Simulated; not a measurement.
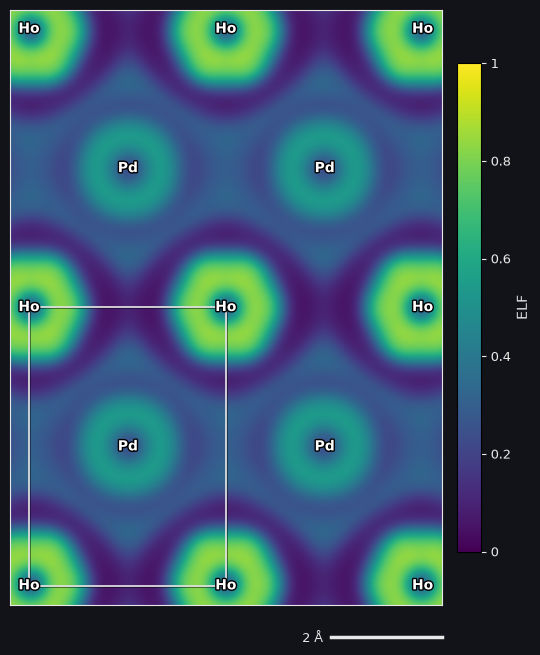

HoPd. ELF on the (011̄) plane of the conventional cell.

Space group Pm-3m; started from the CsCl prototype; changed on purpose from its base cell (volume × 1.040); computed pressure about −3 GPa in this cell; the SCF solution may not be the lowest one; Hubbard U of 6 eV on Ho f only; the program warned that the occupations lower the symmetry; spin-polarised.

Computed with DFT PBE+U, scalar-relativistic, plane waves, PAW.

In a PAW calculation such maps are meaningful between the atoms, not at the nuclei.

> Read the bonding off the picture.

The section cuts through Ho and Pd sites. Ho–Pd (3.07 Å): the ELF is about 0.20 at the midpoint: no shared electron pair shows on this line. The features right at Ho and Pd lie inside the PAW spheres, where the map follows smoothed inner orbitals and isn't to be read closely.

> Which magnetic arrangement did the calculation end in?

Parallel moments, as they must be, since the calculation's own cell holds one magnetic site; site moments Ho: +4.1 μB in one cell of 2 atoms.

The PBE+U single point behind this (2 atoms in its input) took 13 s of wall time on 2 threads of Arm Neoverse V2, with a peak memory of 0.46 GiB. The command was `dft run input.yaml --threads 2 --pin off --max-ram 2662MiB --backend cpu --events-out ev --progress --plain --runs-dir out`. The host was shared with other jobs. The program was a development build.
